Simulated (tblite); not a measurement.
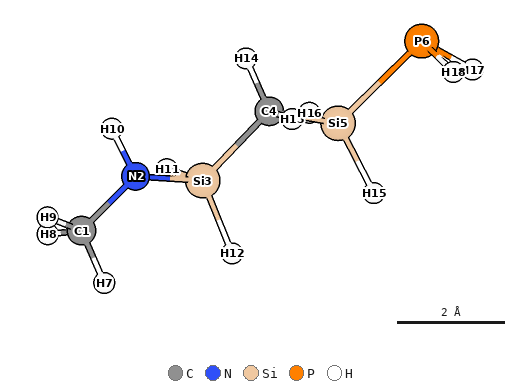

The input geometry (ball-and-stick view, seen at a tilt; atoms are numbered from 1 in the order of the input).

Run report: C2H12NPSi2, geometry relaxation (part 1 of 4)

C2H12NPSi2, SMILES CN[SiH2]C[SiH2]P, computed with GFN2-xTB geometry optimisation, gas phase (tblite 0.8.0).

It belongs to a series of runs on one base structure; here: constitutional isomer.

Input file:
```
{"job": {"kind": "relax", "xc": "GFN2-xTB", "basis": "xTB"}, "charge": 0, "multiplicity": 1}
C     -3.475100     0.350300     0.196400
N     -2.134200     0.621700    -0.275400
Si    -0.773500    -0.366000     0.108400
C      0.774400     0.490200    -0.400200
Si     2.135200    -0.661600     0.096700
P      4.074300     0.261200    -0.491400
H     -3.532000     0.311300     1.287100
H     -3.867400    -0.579800    -0.209400
H     -4.141100     1.159700    -0.124500
H     -2.161100     0.766200    -1.267600
H     -0.992400    -1.620900    -0.648400
H     -0.841000    -0.629900     1.561400
H      0.869900     1.449200     0.125700
H      0.790300     0.678400    -1.471300
H      2.190800    -0.872500     1.557200
H      2.045000    -1.963300    -0.599900
H      4.918400    -0.638900     0.207500
H      4.110700     1.251000     0.516000
```

The first line tells a small driver script what to run in tblite; the rest is the geometry in Å.

Machine: 1 CPU thread, shared host.

Launched with:
```bash
OMP_NUM_THREADS=1 python <driver script> task.json out
```

What the program printed:
```
step      E/eV     max force
  0    -524.93412    1.895
  1    -525.01688    0.641
  2    -525.05676    0.517
  3    -525.08153    0.425
  4    -525.10451    0.377
  5    -525.12145    0.270
  6    -525.13141    0.240
  7    -525.14004    0.253
  8    -525.14998    0.292
  9    -525.16063    0.252
 10    -525.16797    0.168
 11    -525.17217    0.144
 12    -525.17565    0.127
 13    -525.17909    0.178
 14    -525.18190    0.157
 15    -525.18383    0.087
 16    -525.18519    0.078
 17    -525.18640    0.104
 18    -525.18754    0.103
 19    -525.18851    0.081
 20    -525.18937    0.080
 21    -525.19033    0.096
 22    -525.19142    0.091
 23    -525.19246    0.070
 24    -525.19331    0.063
 25    -525.19418    0.070
 26    -525.19537    0.104
 27    -525.19708    0.129
 28    -525.19914    0.127
 29    -525.20115    0.114
 30    -525.20284    0.086
 31    -525.20452    0.149
 32    -525.20660    0.172
 33    -525.20861    0.127
 34    -525.21009    0.079
 35    -525.21126    0.079
 36    -525.21229    0.091
 37    -525.21339    0.089
 38    -525.21453    0.081
 39    -525.21554    0.072
 40    -525.21645    0.070
 41    -525.21752    0.111
 42    -525.21877    0.115
 43    -525.22069    0.108
 44    -525.22293    0.093
 45    -525.22407    0.069
 46    -525.22454    0.060
 47    -525.22492    0.049
 48    -525.22531    0.057
 49    -525.22571    0.065
 50    -525.22598    0.045
 51    -525.22615    0.029
 52    -525.22631    0.030
 53    -525.22656    0.050
 54    -525.22684    0.055
 55    -525.22703    0.033
 56    -525.22713    0.021
 57    -525.22720    0.023
 58    -525.22731    0.037
 59    -525.22743    0.037
 60    -525.22752    0.021
 61    -525.22756    0.011
 62    -525.22758    0.010
 63    -525.22760    0.016
 64    -525.22764    0.016
 65    -525.22766    0.009
```

Trajectory as extended XYZ (Å, eV, eV/Å), 45 of the 66 frames kept, from step=0 to step=65:
```
18
Properties=species:S:1:pos:R:3:forces:R:3 step=0 energy=-524.93412
C    -3.4751    0.3503    0.1964   -0.2320   0.3510  -0.0280
N    -2.1342    0.6217   -0.2754    0.0330   0.0910   0.3690
Si   -0.7735   -0.3660    0.1084   -1.6530  -0.7520   0.5430
C     0.7744    0.4902   -0.4002    0.1610   0.8630  -0.1420
Si    2.1352   -0.6616    0.0967    0.9660  -0.6580   0.3760
P     4.0743    0.2612   -0.4914    0.7190   0.1420   0.2520
H    -3.5320    0.3113    1.2871    0.3420  -0.0870  -0.1980
H    -3.8674   -0.5798   -0.2094   -0.0920  -0.2380   0.0330
H    -4.1411    1.1597   -0.1245    0.0960  -0.0540   0.0080
H    -2.1611    0.7662   -1.2676   -0.1570   0.3710  -0.3610
H    -0.9924   -1.6209   -0.6484    0.3600  -0.1070   0.1920
H    -0.8410   -0.6299    1.5614    0.0660   0.0590  -0.3000
H     0.8699    1.4492    0.1257   -0.0080  -0.1880  -0.2830
H     0.7903    0.6784   -1.4713    0.0540   0.1200   0.0430
H     2.1908   -0.8725    1.5572   -0.1900  -0.0880  -0.1330
H     2.0450   -1.9633   -0.5999    0.0140   0.2000   0.1490
H     4.9184   -0.6389    0.2075   -0.4690   0.4740  -0.2200
H     4.1107    1.2510    0.5160   -0.0100  -0.4980  -0.3020
18
Properties=species:S:1:pos:R:3:forces:R:3 step=1 energy=-525.01688
C    -3.4784    0.3553    0.1960   -0.1190   0.0320  -0.0690
N    -2.1337    0.6230   -0.2701   -0.3130   0.2840  -0.1540
Si   -0.7971   -0.3767    0.1161   -0.5160  -0.3350   0.1800
C     0.7767    0.5026   -0.4022   -0.1320  -0.2360   0.1510
Si    2.1490   -0.6710    0.1021    0.4920  -0.1210   0.1060
P     4.0845    0.2633   -0.4878    0.4910   0.1150   0.0060
H    -3.5271    0.3101    1.2843    0.2840  -0.0640  -0.1150
H    -3.8687   -0.5832   -0.2089   -0.0470  -0.0690   0.0780
H    -4.1398    1.1589   -0.1244   -0.0280   0.0830  -0.0360
H    -2.1633    0.7715   -1.2728   -0.0990   0.3060   0.0770
H    -0.9872   -1.6224   -0.6456    0.2930  -0.2220   0.1350
H    -0.8401   -0.6291    1.5571    0.0170   0.0020  -0.0610
H     0.8698    1.4465    0.1216    0.0190   0.1550  -0.1000
H     0.7911    0.6801   -1.4707    0.0500   0.1440  -0.0630
H     2.1881   -0.8737    1.5553   -0.1560  -0.1160   0.0090
H     2.0452   -1.9604   -0.5977    0.0300   0.0810   0.0940
H     4.9117   -0.6321    0.2044   -0.2800   0.3290  -0.0840
H     4.1106    1.2439    0.5117    0.0130  -0.3680  -0.1550
18
Properties=species:S:1:pos:R:3:forces:R:3 step=3 energy=-525.08153
C    -3.4867    0.3581    0.1914   -0.0680  -0.0380  -0.0540
N    -2.1466    0.6360   -0.2729   -0.0880   0.0720  -0.1290
Si   -0.8301   -0.3927    0.1239    0.1720   0.1750  -0.2040
C     0.7708    0.4928   -0.3952   -0.0920  -0.3150   0.1200
Si    2.1774   -0.6764    0.1074   -0.0050   0.2880  -0.1160
P     4.1107    0.2705   -0.4915   -0.0010   0.0920  -0.4150
H    -3.5101    0.3064    1.2778    0.1590  -0.0210  -0.0290
H    -3.8721   -0.5877   -0.2045   -0.0680   0.0030   0.0410
H    -4.1424    1.1635   -0.1262   -0.1520   0.0840  -0.0110
H    -2.1699    0.7913   -1.2737   -0.0820   0.2950   0.0370
H    -0.9698   -1.6368   -0.6376    0.1680  -0.2810   0.0870
H    -0.8395   -0.6294    1.5555   -0.0610  -0.0440   0.1640
H     0.8702    1.4518    0.1142   -0.0410  -0.0770  -0.0900
H     0.7937    0.6872   -1.4704    0.0040  -0.0190   0.1970
H     2.1789   -0.8810    1.5565   -0.0730  -0.1120   0.0840
H     2.0474   -1.9562   -0.5923    0.0770  -0.0270   0.0370
H     4.8976   -0.6148    0.2016    0.1050  -0.0190   0.1700
H     4.1117    1.2236    0.5044    0.0480  -0.0570   0.1110
18
Properties=species:S:1:pos:R:3:forces:R:3 step=4 energy=-525.10451
C    -3.4926    0.3590    0.1878   -0.0180   0.0120  -0.0240
N    -2.1541    0.6435   -0.2764    0.0160  -0.0560  -0.0910
Si   -0.8432   -0.3960    0.1225    0.2780   0.1830  -0.1770
C     0.7660    0.4817   -0.3892   -0.0020  -0.0870   0.0410
Si    2.1914   -0.6720    0.1072   -0.1560   0.2450  -0.1000
P     4.1232    0.2764   -0.5043   -0.0960   0.0470  -0.3520
H    -3.4976    0.3040    1.2738    0.0760   0.0050  -0.0100
H    -3.8757   -0.5900   -0.2014   -0.0820   0.0210   0.0030
H    -4.1475    1.1677   -0.1272   -0.1590   0.0170   0.0300
H    -2.1754    0.8087   -1.2742   -0.0710   0.2860  -0.0180
H    -0.9570   -1.6510   -0.6314    0.1120  -0.2030   0.1070
H    -0.8409   -0.6306    1.5589   -0.0930  -0.0240   0.0850
H     0.8692    1.4515    0.1079   -0.0780  -0.2030  -0.0530
H     0.7951    0.6900   -1.4646   -0.0230  -0.1130   0.2320
H     2.1726   -0.8874    1.5591   -0.0230  -0.0780   0.0090
H     2.0505   -1.9547   -0.5886    0.1020  -0.0090   0.0380
H     4.8936   -0.6069    0.2047    0.1700  -0.0850   0.1560
H     4.1135    1.2123    0.5038    0.0490   0.0430   0.1240
18
Properties=species:S:1:pos:R:3:forces:R:3 step=6 energy=-525.13141
C    -3.5001    0.3616    0.1826    0.0510   0.0310   0.0060
N    -2.1618    0.6486   -0.2849    0.0760  -0.1540  -0.0820
Si   -0.8491   -0.3950    0.1154    0.0960  -0.0260  -0.0080
C     0.7615    0.4676   -0.3811    0.0630   0.1110  -0.0300
Si    2.2019   -0.6588    0.1040   -0.1090  -0.0180   0.0060
P     4.1362    0.2847   -0.5304   -0.0490  -0.0540   0.1100
H    -3.4795    0.3017    1.2682   -0.0240   0.0330  -0.0020
H    -3.8842   -0.5914   -0.1978   -0.0710   0.0650  -0.0280
H    -4.1609    1.1722   -0.1262   -0.0810  -0.0780   0.0830
H    -2.1856    0.8447   -1.2764   -0.0330   0.2360  -0.0280
H    -0.9357   -1.6762   -0.6171    0.0620  -0.0180   0.1540
H    -0.8475   -0.6324    1.5635   -0.1140   0.0320  -0.1160
H     0.8639    1.4417    0.0995   -0.0850  -0.1010   0.1050
H     0.7954    0.6870   -1.4487   -0.0400  -0.1540   0.0040
H     2.1642   -0.8983    1.5603    0.0360  -0.0080  -0.1210
H     2.0598   -1.9520   -0.5817    0.1130   0.0480   0.0420
H     4.8949   -0.5993    0.2129    0.0690  -0.0020  -0.0540
H     4.1180    1.1999    0.5064    0.0380   0.0580  -0.0410
18
Properties=species:S:1:pos:R:3:forces:R:3 step=7 energy=-525.14004
C    -3.5008    0.3628    0.1812    0.0550   0.0060   0.0010
N    -2.1619    0.6455   -0.2902    0.0360  -0.1250  -0.0820
Si   -0.8458   -0.3942    0.1121   -0.0550  -0.1070   0.0370
C     0.7617    0.4655   -0.3793    0.0290   0.0740  -0.0260
Si    2.2006   -0.6542    0.1026    0.0110  -0.1090   0.0430
P     4.1377    0.2857   -0.5362   -0.0190  -0.0710   0.2420
H    -3.4750    0.3021    1.2667   -0.0300   0.0320  -0.0010
H    -3.8888   -0.5898   -0.1976   -0.0530   0.0690  -0.0250
H    -4.1676    1.1715   -0.1235   -0.0190  -0.0800   0.0830
H    -2.1895    0.8621   -1.2776   -0.0070   0.1980  -0.0030
H    -0.9279   -1.6844   -0.6086    0.0590   0.0190   0.1490
H    -0.8528   -0.6322    1.5621   -0.1060   0.0480  -0.1430
H     0.8598    1.4356    0.1000   -0.0640   0.0310   0.1600
H     0.7942    0.6815   -1.4433   -0.0300  -0.1120  -0.1330
H     2.1629   -0.9018    1.5575    0.0410   0.0080  -0.1150
H     2.0659   -1.9501   -0.5786    0.1010   0.0420   0.0260
H     4.8980   -0.5978    0.2145    0.0190   0.0330  -0.1170
H     4.1205    1.1985    0.5066    0.0330   0.0440  -0.0960
18
Properties=species:S:1:pos:R:3:forces:R:3 step=9 energy=-525.16063
C    -3.4996    0.3653    0.1775    0.0000  -0.0560  -0.0040
N    -2.1616    0.6317   -0.3090   -0.0950   0.0120  -0.0700
Si   -0.8426   -0.3982    0.1048   -0.2280  -0.1080   0.0090
C     0.7625    0.4623   -0.3760   -0.0660  -0.0300  -0.0190
Si    2.2000   -0.6487    0.1014    0.1600  -0.1300   0.0480
P     4.1396    0.2839   -0.5372   -0.0010  -0.0410   0.2120
H    -3.4650    0.3047    1.2628   -0.0070   0.0040   0.0020
H    -3.9032   -0.5817   -0.1983   -0.0100   0.0130  -0.0130
H    -4.1843    1.1656   -0.1120    0.1200  -0.0060   0.0410
H    -2.1991    0.9176   -1.2794    0.0660   0.0680   0.0810
H    -0.9043   -1.7051   -0.5786    0.0350  -0.0120   0.0670
H    -0.8731   -0.6286    1.5516   -0.0890   0.0620  -0.0480
H     0.8459    1.4246    0.1113   -0.0160   0.1790   0.1310
H     0.7898    0.6618   -1.4393    0.0000   0.0150  -0.2290
H     2.1620   -0.9104    1.5453    0.0400   0.0120   0.0400
H     2.0873   -1.9441   -0.5701    0.0640  -0.0580  -0.0590
H     4.9078   -0.5929    0.2117    0.0010   0.0090  -0.1120
H     4.1290    1.1983    0.5019    0.0260   0.0690  -0.0790
18
Properties=species:S:1:pos:R:3:forces:R:3 step=10 energy=-525.16797
C    -3.4992    0.3652    0.1760   -0.0310  -0.0590  -0.0020
N    -2.1635    0.6260   -0.3184   -0.1070   0.0400  -0.0160
Si   -0.8465   -0.4022    0.1019   -0.1620  -0.0220  -0.0400
C     0.7615    0.4610   -0.3753   -0.0720  -0.0390  -0.0210
Si    2.2033   -0.6493    0.1020    0.0840  -0.0610   0.0200
P     4.1403    0.2823   -0.5331   -0.0090  -0.0020   0.0750
H    -3.4609    0.3059    1.2612    0.0070  -0.0170   0.0040
H    -3.9096   -0.5781   -0.1990   -0.0030  -0.0300  -0.0110
H    -4.1885    1.1630   -0.1062    0.1350   0.0460   0.0130
H    -2.2016    0.9427   -1.2785    0.0790   0.0280   0.0720
H    -0.8936   -1.7142   -0.5644    0.0130  -0.0580   0.0170
H    -0.8837   -0.6256    1.5461   -0.0900   0.0600   0.0250
H     0.8396    1.4235    0.1188   -0.0080   0.1040   0.0380
H     0.7879    0.6537   -1.4424    0.0090   0.0510  -0.1270
H     2.1626   -0.9137    1.5411    0.0390   0.0030   0.1170
H     2.0978   -1.9430   -0.5679    0.0540  -0.1020  -0.0910
H     4.9121   -0.5908    0.2082    0.0360  -0.0370  -0.0530
H     4.1332    1.1999    0.4983    0.0260   0.0970  -0.0210
18
Properties=species:S:1:pos:R:3:forces:R:3 step=12 energy=-525.17565
C    -3.5009    0.3627    0.1745   -0.0460  -0.0190   0.0050
N    -2.1700    0.6222   -0.3268   -0.0140   0.0190   0.0520
Si   -0.8575   -0.4066    0.0970    0.0320   0.0430  -0.0380
C     0.7575    0.4589   -0.3760   -0.0200  -0.0100  -0.0240
Si    2.2087   -0.6527    0.1036   -0.1010  -0.0050   0.0060
P     4.1409    0.2814   -0.5271   -0.0050   0.0410  -0.0680
H    -3.4564    0.3056    1.2598    0.0070  -0.0470   0.0040
H    -3.9163   -0.5771   -0.2003   -0.0190  -0.0610  -0.0110
H    -4.1860    1.1636   -0.1002    0.0640   0.0880  -0.0140
H    -2.2001    0.9687   -1.2749    0.0440   0.0150   0.0210
H    -0.8827   -1.7267   -0.5501   -0.0220  -0.0700  -0.0180
H    -0.8991   -0.6194    1.5423   -0.0920   0.0590   0.0420
H     0.8329    1.4251    0.1260   -0.0150  -0.0800  -0.0980
H     0.7866    0.6488   -1.4493    0.0090   0.0550   0.0710
H     2.1652   -0.9169    1.5436    0.0350   0.0010   0.1010
H     2.1110   -1.9472   -0.5706    0.0510  -0.0650  -0.0710
H     4.9185   -0.5910    0.2026    0.0620  -0.0570   0.0110
H     4.1388    1.2068    0.4942    0.0300   0.0920   0.0300
18
Properties=species:S:1:pos:R:3:forces:R:3 step=13 energy=-525.17909
C    -3.5030    0.3606    0.1740   -0.0300   0.0120  -0.0020
N    -2.1739    0.6213   -0.3290    0.0450   0.0000   0.0540
Si   -0.8626   -0.4077    0.0938    0.0920   0.0190  -0.0020
C     0.7547    0.4575   -0.3771    0.0110  -0.0130  -0.0170
Si    2.2089   -0.6551    0.1047   -0.1330  -0.0090   0.0130
P     4.1410    0.2820   -0.5251    0.0000   0.0390  -0.0640
H    -3.4543    0.3041    1.2593   -0.0030  -0.0600  -0.0010
H    -3.9197   -0.5784   -0.2012   -0.0260  -0.0430  -0.0080
H    -4.1820    1.1665   -0.0978    0.0130   0.0790  -0.0180
H    -2.1976    0.9804   -1.2724    0.0130   0.0080   0.0160
H    -0.8786   -1.7341   -0.5443   -0.0360  -0.0380  -0.0160
H    -0.9090   -0.6146    1.5417   -0.0850   0.0600   0.0130
H     0.8296    1.4246    0.1269   -0.0160  -0.1260  -0.1250
H     0.7863    0.6485   -1.4516    0.0080   0.0470   0.1170
H     2.1677   -0.9181    1.5480    0.0290   0.0050   0.0440
H     2.1185   -1.9514   -0.5743    0.0470  -0.0110  -0.0360
H     4.9231   -0.5928    0.1999    0.0380  -0.0240   0.0110
H     4.1422    1.2131    0.4930    0.0320   0.0540   0.0220
18
Properties=species:S:1:pos:R:3:forces:R:3 step=15 energy=-525.18383
C    -3.5066    0.3583    0.1730    0.0240   0.0350  -0.0160
N    -2.1768    0.6196   -0.3300    0.0660  -0.0230   0.0280
Si   -0.8656   -0.4095    0.0898    0.0450  -0.0490   0.0430
C     0.7514    0.4537   -0.3795    0.0280  -0.0590   0.0050
Si    2.2035   -0.6597    0.1072   -0.0090  -0.0220   0.0190
P     4.1405    0.2841   -0.5236   -0.0150   0.0050   0.0120
H    -3.4524    0.2988    1.2586   -0.0250  -0.0600  -0.0200
H    -3.9256   -0.5815   -0.2030   -0.0160   0.0380  -0.0050
H    -4.1756    1.1741   -0.0953   -0.0250   0.0180  -0.0080
H    -2.1934    0.9965   -1.2669   -0.0180  -0.0120   0.0350
H    -0.8753   -1.7454   -0.5368   -0.0430   0.0250   0.0000
H    -0.9274   -0.6043    1.5410   -0.0580   0.0510  -0.0200
H     0.8242    1.4189    0.1228   -0.0030  -0.0620  -0.0610
H     0.7863    0.6506   -1.4507    0.0090   0.0220   0.0430
H     2.1728   -0.9192    1.5557    0.0090   0.0080  -0.0400
H     2.1315   -1.9573   -0.5813    0.0290   0.0590   0.0160
H     4.9309   -0.5958    0.1957   -0.0280   0.0540  -0.0160
H     4.1487    1.2243    0.4915    0.0290  -0.0270  -0.0160
18
Properties=species:S:1:pos:R:3:forces:R:3 step=16 energy=-525.18519
C    -3.5070    0.3586    0.1724    0.0340   0.0240  -0.0130
N    -2.1757    0.6187   -0.3293    0.0350  -0.0180   0.0140
Si   -0.8646   -0.4109    0.0897   -0.0050  -0.0540   0.0350
C     0.7512    0.4510   -0.3800    0.0170  -0.0660   0.0080
Si    2.2013   -0.6613    0.1083    0.0640  -0.0140   0.0140
P     4.1399    0.2849   -0.5233   -0.0270  -0.0060   0.0260
H    -3.4525    0.2957    1.2579   -0.0280  -0.0490  -0.0230
H    -3.9276   -0.5815   -0.2036   -0.0060   0.0650  -0.0120
H    -4.1746    1.1768   -0.0949   -0.0100  -0.0070   0.0000
H    -2.1927    1.0002   -1.2645   -0.0100  -0.0190   0.0400
H    -0.8758   -1.7477   -0.5351   -0.0400   0.0270   0.0020
H    -0.9338   -0.6003    1.5405   -0.0450   0.0420  -0.0050
H     0.8227    1.4154    0.1198    0.0040  -0.0110  -0.0090
H     0.7866    0.6519   -1.4489    0.0090   0.0040  -0.0140
H     2.1745   -0.9193    1.5570    0.0010   0.0050  -0.0410
H     2.1357   -1.9574   -0.5828    0.0220   0.0530   0.0190
H     4.9324   -0.5954    0.1943   -0.0390   0.0640  -0.0210
H     4.1512    1.2268    0.4910    0.0250  -0.0400  -0.0210
18
Properties=species:S:1:pos:R:3:forces:R:3 step=18 energy=-525.18754
C    -3.5062    0.3603    0.1707    0.0110  -0.0040   0.0080
N    -2.1726    0.6160   -0.3276   -0.0260   0.0050   0.0020
Si   -0.8638   -0.4160    0.0909   -0.0460  -0.0100   0.0000
C     0.7518    0.4431   -0.3805   -0.0040  -0.0190  -0.0030
Si    2.2021   -0.6639    0.1107    0.0990   0.0260  -0.0060
P     4.1373    0.2863   -0.5225   -0.0240   0.0070  -0.0150
H    -3.4541    0.2878    1.2554   -0.0250  -0.0160  -0.0030
H    -3.9315   -0.5774   -0.2058    0.0050   0.0620  -0.0470
H    -4.1733    1.1809   -0.0940    0.0270  -0.0210   0.0130
H    -2.1920    1.0066   -1.2585    0.0190  -0.0210   0.0180
H    -0.8783   -1.7514   -0.5315   -0.0350  -0.0080  -0.0060
H    -0.9476   -0.5910    1.5400   -0.0210   0.0160   0.0440
H     0.8203    1.4086    0.1147    0.0120   0.0230   0.0590
H     0.7875    0.6534   -1.4467    0.0080  -0.0470  -0.0620
H     2.1771   -0.9195    1.5571   -0.0050  -0.0080   0.0020
H     2.1445   -1.9550   -0.5843    0.0140   0.0020   0.0030
H     4.9330   -0.5911    0.1913   -0.0200   0.0360  -0.0060
H     4.1570    1.2287    0.4892    0.0120  -0.0230  -0.0010
18
Properties=species:S:1:pos:R:3:forces:R:3 step=19 energy=-525.18851
C    -3.5055    0.3611    0.1700   -0.0080  -0.0110   0.0150
N    -2.1719    0.6148   -0.3270   -0.0300   0.0130   0.0060
Si   -0.8649   -0.4188    0.0914   -0.0280   0.0160  -0.0050
C     0.7520    0.4390   -0.3808   -0.0060   0.0130  -0.0080
Si    2.2050   -0.6646    0.1117    0.0530   0.0380  -0.0130
P     4.1357    0.2872   -0.5225    0.0000   0.0260  -0.0460
H    -3.4552    0.2837    1.2540   -0.0200  -0.0040   0.0140
H    -3.9335   -0.5740   -0.2079    0.0020   0.0350  -0.0650
H    -4.1722    1.1822   -0.0932    0.0300  -0.0060   0.0160
H    -2.1913    1.0098   -1.2553    0.0270  -0.0160  -0.0050
H    -0.8800   -1.7536   -0.5296   -0.0350  -0.0250  -0.0090
H    -0.9549   -0.5862    1.5407   -0.0110   0.0050   0.0520
H     0.8192    1.4058    0.1138    0.0120   0.0040   0.0610
H     0.7882    0.6528   -1.4471    0.0060  -0.0680  -0.0430
H     2.1782   -0.9200    1.5571   -0.0040  -0.0120   0.0190
H     2.1493   -1.9538   -0.5848    0.0140  -0.0170  -0.0030
H     4.9329   -0.5881    0.1896   -0.0030   0.0140   0.0020
H     4.1602    1.2289    0.4881    0.0030  -0.0060   0.0110
```

Time and hardware: the GFN2-xTB geometry optimisation behind this (18 atoms in its input) took 0.82 s on one thread of Intel Xeon at 2.7 GHz, with a peak memory of 0.18 GiB. The machine was shared with other jobs, which can slow a run.
